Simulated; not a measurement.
**CH5ClSn (SMILES Cl[CH2][SnH3]): density, localisation and related maps**

Input file:

```
crystal:
  periodic: [false, false, false]
  atoms:
    - {symbol: Cl, position_ang: [-2.283564, 0.187866, -0.466503]}
    - {symbol: C, position_ang: [-0.560930, 0.287240, -0.910511]}
    - {symbol: Sn, position_ang: [0.687041, -0.261906, 0.761952]}
    - {symbol: H, position_ang: [-0.360246, 1.309189, -1.227461]}
    - {symbol: H, position_ang: [-0.398458, -0.381489, -1.754026]}
    - {symbol: H, position_ang: [0.369080, 0.812110, 2.044736]}
    - {symbol: H, position_ang: [2.325894, -0.147825, 0.287639]}
    - {symbol: H, position_ang: [0.313283, -1.862284, 1.208376]}
basis:
  gaussian: {orbitals: def2-TZVPP}
hamiltonian: {xc: pbe0, dispersion: d4}
output: {orbitals: {seedname: orbitals}}
```

Command:

```sh
dft run in.yaml --threads 2 --pin off --events-out ev --progress --plain --max-ram 4352MiB
```

Geometry: PBE0-D4/def2-TZVP; core potentials replace the inner electrons of Sn.

Method: RKS PBE0-D4/def2-TZVPP.

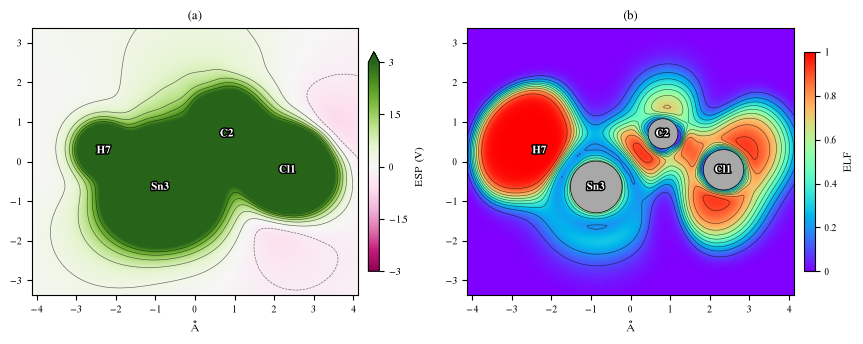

Figure 1. (a) molecular electrostatic potential; (b) ELF on the plane of atoms C2, Sn3 and H7. Grey discs cover the atomic cores in the ELF map.

What does the map show?

The section cuts through Cl, C, Sn and H sites. C–Cl (1.78 Å): the ELF peaks at about 0.85 between the atoms: a shared electron pair. C–Sn (2.16 Å): the ELF peaks at about 0.95 in the valence shell of C, 0.7 Å from its nucleus, and drops to about 0.20 between the two atoms. Sn–H (1.71 Å): the ELF climbs to about 1 towards the hydrogen. The ELF also peaks beside Cl1, away from the bonds: lone-pair regions. In this plane, outside the dense part of the molecule, the potential is most negative (−0.7 V) near Cl1.

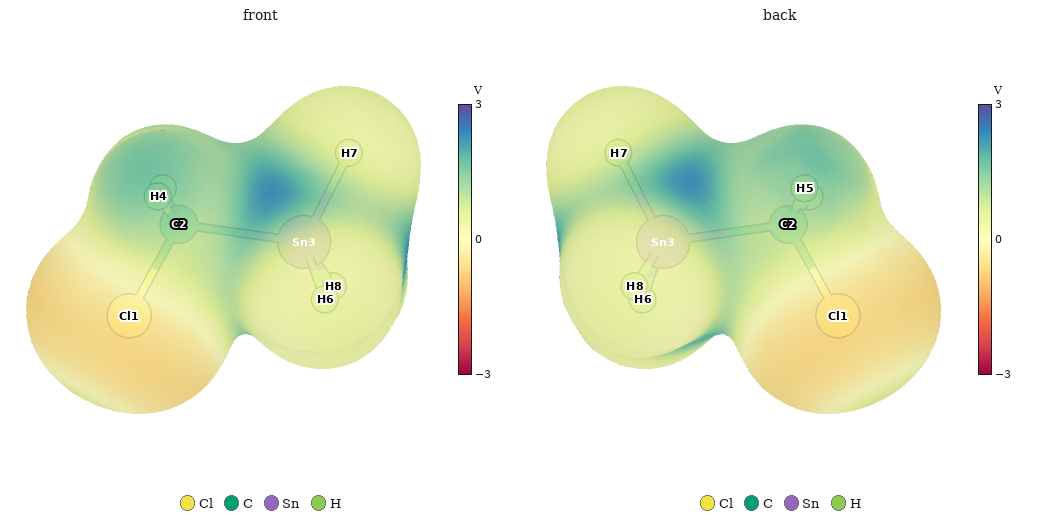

Figure 2. The electrostatic potential painted on the density surface at 0.004 e/bohr³, seen from the front and from behind; the colour scale runs from red (negative) to blue (positive).

Describe the electrostatic potential map.

The most negative region (about −0.7 V) lies over Cl1, the most positive (about +2.3 V) over Sn3. Cl1 shows a σ-hole: about +0.6 V at the tip opposite its bond, against about −0.5 V on its flanks.

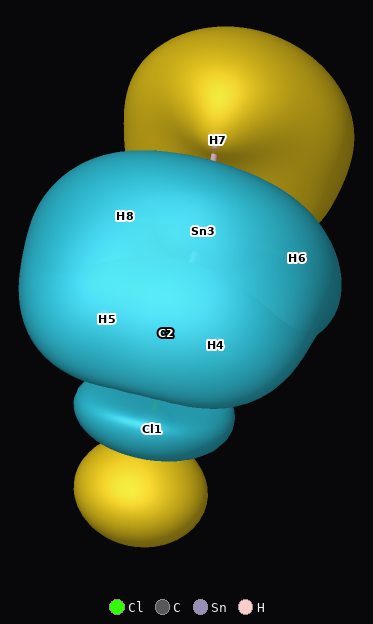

Figure 3. The LUMO at ±0.06 Å⁻³ᐟ² (yellow and cyan are the two phases), seen at an oblique angle.

Where does this orbital lie, and at what energy?

By Hirshfeld shares it lies mainly on Sn3 (about 45 %), C2 (about 15 %) and Cl1 (about 15 %). Its energy is −0.22 eV.

The PBE0-D4/def2-TZVPP single point behind this (8 atoms in its input) needed 2.7 s (wall time) on 2 threads of Arm Neoverse V2. The host was shared, and the program was a development build.
